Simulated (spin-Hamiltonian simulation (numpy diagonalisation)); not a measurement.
# Zero-field µSR signal of a muon near ¹⁹F

Without an applied field, a muon's spin precesses in the fields of nearby nuclear moments. The curve is computed for a muon at rest with two ¹⁹F nuclei 1.26 Å away that it sees at an angle of 99°, averaged over a powder.

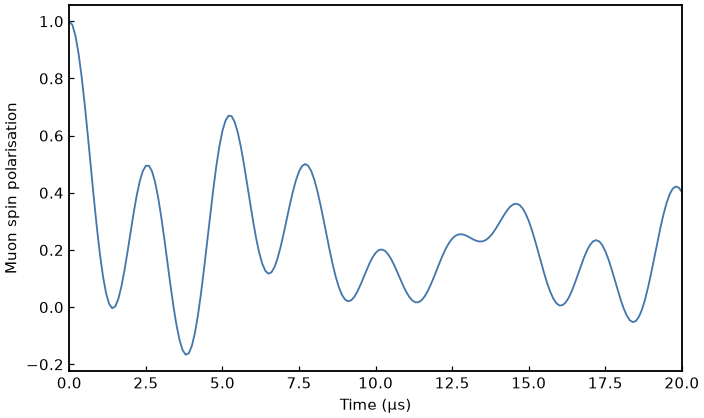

The polarisation first falls to 0.00 at 1.4 µs. Several frequencies overlap in the signal; the strongest parts are near 0.40 and 0.36 MHz. They scale with the dipolar frequency (μ₀/4π) h γ_μ γ_n / r³, 0.181 MHz for the ¹⁹F nuclei, and so with 1/r³: with all distances 1 % longer the oscillation would be about 3 % slower. The whole curve is multiplied by a slow Gaussian damping (0.047 µs⁻¹) that stands for all other nuclei, so it tends to zero at long times.
